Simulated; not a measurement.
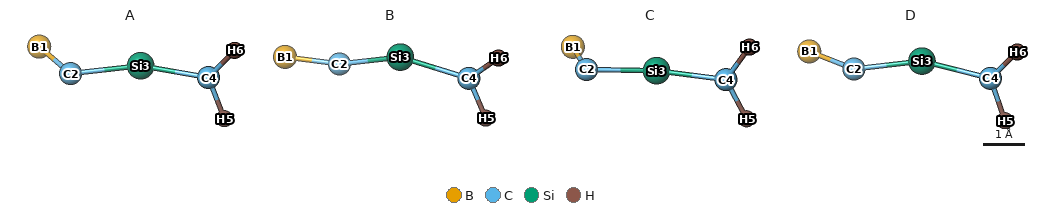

4 geometries from one relaxation of C2H2BSi (charge +1), in shuffled order. A ball-and-stick model, seen at a tilt.



Level of theory: RKS PBE-D4/def2-SVP. (force threshold 0.03 eV/Å; at most 250 steps)

Put them in the order of the run, from the start to the converged end.

Answer. B, D, A, C. They are steps 0, 2, 4, 10, at +18.4 kcal/mol, +6.49 kcal/mol, +2.40 kcal/mol relative to the last. The energy falls by 18.4 kcal/mol in 10 geometry steps. The largest force component goes from 2.2 to 0.011 eV/Å. B1 moves most after the best rigid fit: 0.77 Å. By element the largest moves are B 0.77 Å, C 0.72 Å, H 0.37 Å, Si 0.37 Å. Near-neighbour distances that change, for instance: B1–Si3 3.011 → 2.449 Å, C2–Si3 1.651 → 1.711 Å, C4–H5 1.060 → 1.107 Å, B1–C2 1.390 → 1.434 Å. Among the angles between lasting bonds that change: B1–C2–Si3 163.9° → 101.9°, H5–C4–H6 102.7° → 118.8°, C2–Si3–C4 151.5° → 164.5°. Among other motions, groups turn about Si3–C4 by about 105°.

The run behind this (6 atoms in its input) needed 19 s on 2 threads of Arm Neoverse V1. The command was `dft run in.yaml --threads 2 --pin off --events-out ev --progress --plain --max-ram 4352MiB`. The host was shared, and the program was a development build.
